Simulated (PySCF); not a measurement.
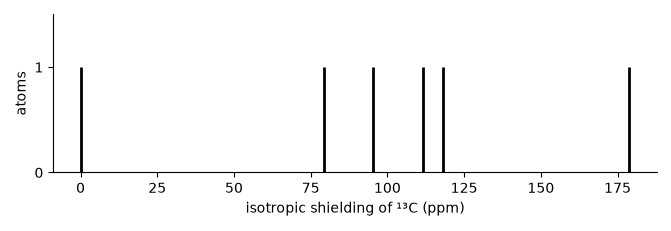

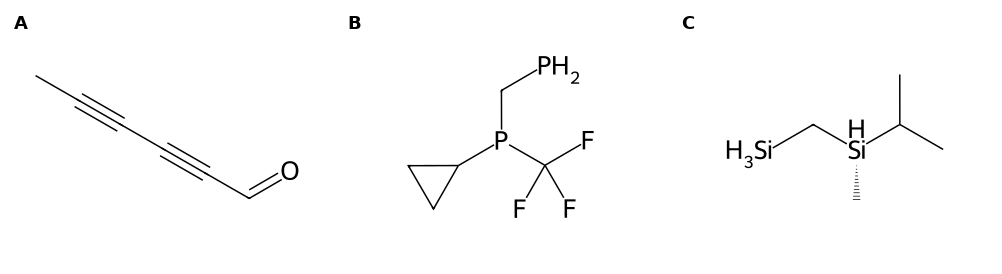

The sticks are computed shieldings of one of the molecules, for one fixed geometry (PBE0-D3(BJ)/def2-SVP) with near-equal lines merged to their mean. Low shielding means a high chemical shift. Method: GIAO PBE0/pcSseg-1 NMR shielding, non-relativistic, IEF-PCM dimethylsulfoxide (PySCF 2.14.0).

**Match the spectrum to a structure.**

A, `CC#CC#CC=O`. Its 6 C atoms give lines at 0.0, 79.3, 95.4, 111.5, 118.0, 178.9 ppm.

Run times: 3 timed runs behind this (PBE0/pcSseg-1 NMR shielding; inputs of 11 to 23 atoms) took 6.9 to 37 s of wall time each, on one thread of Arm Neoverse V1 or Intel Xeon 6975P-C. The hosts were shared with other jobs.
